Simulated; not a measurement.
GeH4BrF: several calculations on one system

Part 1: Relaxation

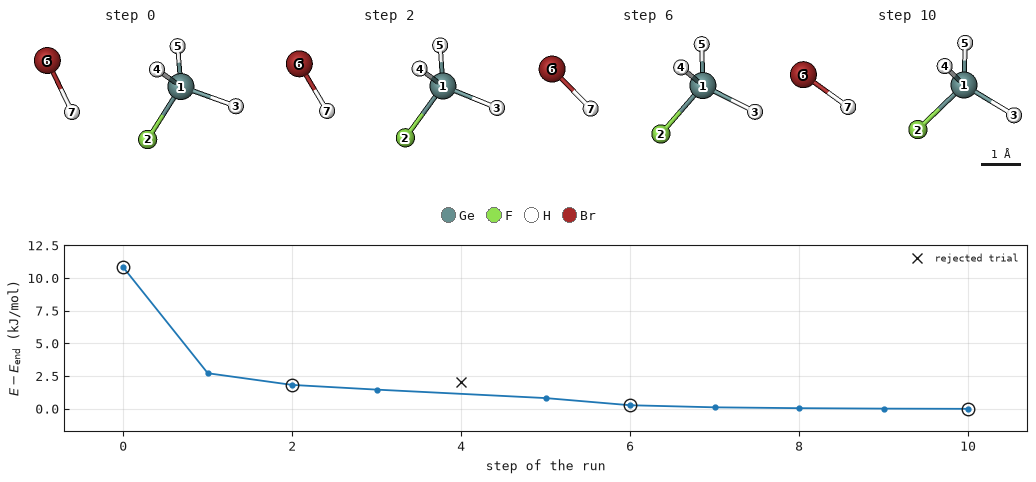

Frames of a relaxation of GeH₄BrF, marked on the history of the run. Style: ball-and-stick. Shown at a tilt.

The run was meant to prepare an end point of a later path (reaction) calculation, from a guessed geometry; whether the relaxed structure still is that end point isn't judged here.

Theory: RKS PBE0-D4/def2-mTZVP.

The input:
```yaml
crystal:
  periodic: [false, false, false]
  atoms:
    - { symbol: Ge, position_ang: [0.214557, 0.0, -0.113966] }
    - { symbol: F, position_ang: [0.230193, 0.0, 1.605645] }
    - { symbol: H, position_ang: [1.703811, 0.0, -0.499745] }
    - { symbol: H, position_ang: [-0.490008, 1.283418, -0.565242] }
    - { symbol: H, position_ang: [-0.490008, -1.283418, -0.565242] }
    - { symbol: Br, position_ang: [-3.092626, 0.0, 1.321307] }
    - { symbol: H, position_ang: [-1.822418, 0.0, 2.126943] }
basis:
  gaussian: { orbitals: def2-mTZVP }
hamiltonian:
  xc: pbe0
  dispersion: d4
relax:
  f_tol: 0.03
  max_steps: 50
```

Command:
```bash
dft run input.yaml --threads 2 --pin off --max-ram 3072MiB --backend cpu --events-out ev --progress --plain --runs-dir out
```

What happens along the run?

Answer. Over 9 accepted moves (10 points after the start) the energy falls by 10.8 kJ/mol. Largest force component: 1.3 eV/Å at the start, 0.021 eV/Å at the end. The line search rejected the trial step at point 4 of the run, counted from 0. The forces were under the threshold at step 6 (counted from 0), but the run went on from there. Br6 moves most after the best rigid fit: 0.69 Å. By element the largest moves are Br 0.69 Å, F 0.31 Å, H 0.30 Å, Ge 0.17 Å. Among the contacts that change: Br6–H7 1.504 → 1.444 Å, Ge1–F2 1.720 → 1.765 Å, Ge1–H3 1.538 → 1.532 Å. The run took 31 s on 2 threads of Arm Neoverse V1, with other jobs on the host, peak memory 0.22 GiB. From step 0 to 2: Br6 moves most (0.21 Å), energy −8.99 kJ/mol. From step 2 to 6: Br6 moves most (0.22 Å), energy −1.55 kJ/mol. From step 6 to 10: Br6 moves most (0.26 Å), energy −0.28 kJ/mol.

```
step  E − E(0), kJ/mol  largest force component, eV/Å      note
   0              0.00                         1.2854          
   1             -8.10                         0.3432          
   2             -8.99                         0.0908          
   3             -9.35                         0.0946          
   4             -8.74                         0.8083  rejected
   5            -10.00                         0.2551          
   6            -10.55                         0.0185          
   7            -10.71                         0.0981          
   8            -10.77                         0.0887          
   9            -10.81                         0.0571          
  10            -10.82                         0.0211
```

Part 2: Relaxation

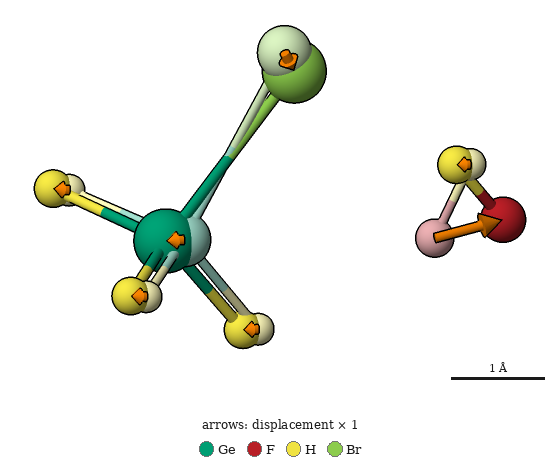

A relaxation of GeH$_{4}$BrF. The starting structure is drawn faded, the final one solid; orange arrows show the displacements, at their true length. The two geometries are superimposed by the best rigid fit.

The picture is a ball-and-stick view, seen from a free direction.

The run was meant to prepare an end point of a later path (reaction) calculation, from a guessed geometry; whether the relaxed structure still is that end point isn't judged here.

Theory: RKS PBE0-D4/def2-mTZVP. (no spin polarisation; force threshold 0.03 eV/Å; at most 50 steps)

Which element moves most?

Fluorine: up to 0.78 Å, against 0.27 Å for bromine.

What happened in the run?

The largest move after the best rigid fit is that of the F atom, 0.78 Å. Largest moves by element: F 0.78 Å, Br 0.27 Å, Ge 0.20 Å, H 0.19 Å. Some distances before and after: Br–Ge 2.385 → 2.337 Å, Ge–H 1.513 → 1.529 Å, F–H 0.926 → 0.935 Å. Among the angles between lasting bonds that change: H–Ge–Br 117.1° → 106.1°, H–Ge–Br 102.1° → 106.0°. Over 10 geometry steps the energy falls by 0.308 eV. Largest force component: 0.66 eV/Å at the start, 0.011 eV/Å at the end. The forces were under the threshold at step 8 (counted from 0), but the run went on from there. Cost: 32 s on 2 threads of Arm Neoverse V1, with other jobs on the host, peak memory 0.23 GiB.

Part 3: Path

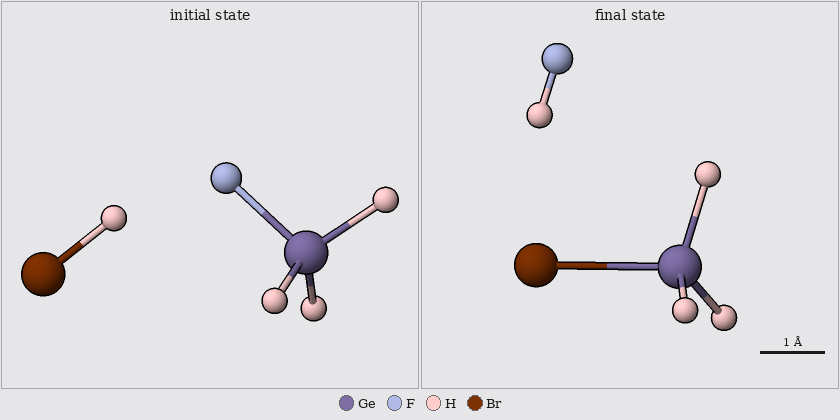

The two relaxed end points of a path for GeH₄BrF. Style: ball-and-stick. Shown at a tilt.

Method: RKS PBE0-D4/def2-mTZVP.

Run with 9 movable images; climbing image; force threshold 0.05 eV/Å; iteration limit 60.

Start:
```xyz
7

Ge    0.3265    0.0000   -0.2416
F    -0.0584    0.0000    1.4806
H     1.8565    0.0000   -0.3104
H    -0.3034    1.2773   -0.8033
H    -0.3034   -1.2773   -0.8033
Br   -3.3533    0.0000    1.9645
H    -1.9109    0.0000    2.0231
```

End:
```xyz
7

Ge   -0.3406    0.0000   -0.6314
F    -0.2128   -0.0001    3.2345
H     0.8358    0.0000    0.3446
H    -0.4088    1.2702   -1.4827
H    -0.4088   -1.2702   -1.4827
Br   -2.2730    0.0000    0.6829
H    -0.9383    0.0001    2.6446
```

> Predict the minimum-energy path and its barrier.

Forward barrier 85.0 kJ/mol, backward barrier 118.5 kJ/mol, with image 5 at the top; the reaction energy is −33.5 kJ/mol. Breaking: Br6–H7 (1.44 → 1.85 at the top → 2.37 Å), Ge1–F2 (1.76 → 2.07 at the top → 3.87 Å). Forming: F2–H7 (1.93 → 1.03 at the top → 0.94 Å), Ge1–Br6 (4.29 → 2.79 at the top → 2.34 Å). The band converged in 9 iterations. The largest component of the band force went from 5 to 0.04 eV/Å. The climbing image converged on the top of the path. Its vibrational analysis gives one imaginary mode (237i cm⁻¹), as a transition state must have.

Energies of the converged images:

```json
{"image": "0", "path (Å)": "0.00", "E (kJ/mol)": "0.0"}
{"image": "1", "path (Å)": "0.40", "E (kJ/mol)": "0.3"}
{"image": "2", "path (Å)": "0.79", "E (kJ/mol)": "3.2"}
{"image": "3", "path (Å)": "1.19", "E (kJ/mol)": "19.9"}
{"image": "4", "path (Å)": "1.59", "E (kJ/mol)": "61.1"}
{"image": "5", "path (Å)": "1.99", "E (kJ/mol)": "85.0"}
{"image": "6", "path (Å)": "2.42", "E (kJ/mol)": "64.0"}
{"image": "7", "path (Å)": "2.85", "E (kJ/mol)": "21.9"}
{"image": "8", "path (Å)": "3.29", "E (kJ/mol)": "-14.1"}
{"image": "9", "path (Å)": "3.72", "E (kJ/mol)": "-31.1"}
{"image": "10", "path (Å)": "4.15", "E (kJ/mol)": "-33.5"}
```

The geometry at the top of the path:

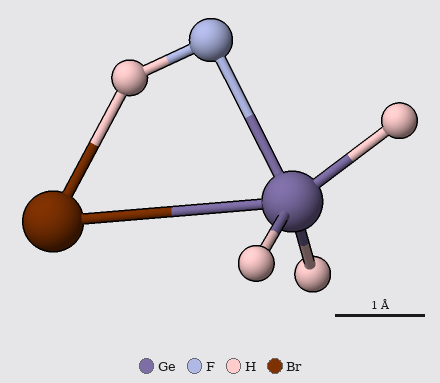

Cost: 3.9 min on 2 threads of Arm Neoverse V1, on a shared host, peak memory 0.23 GiB.
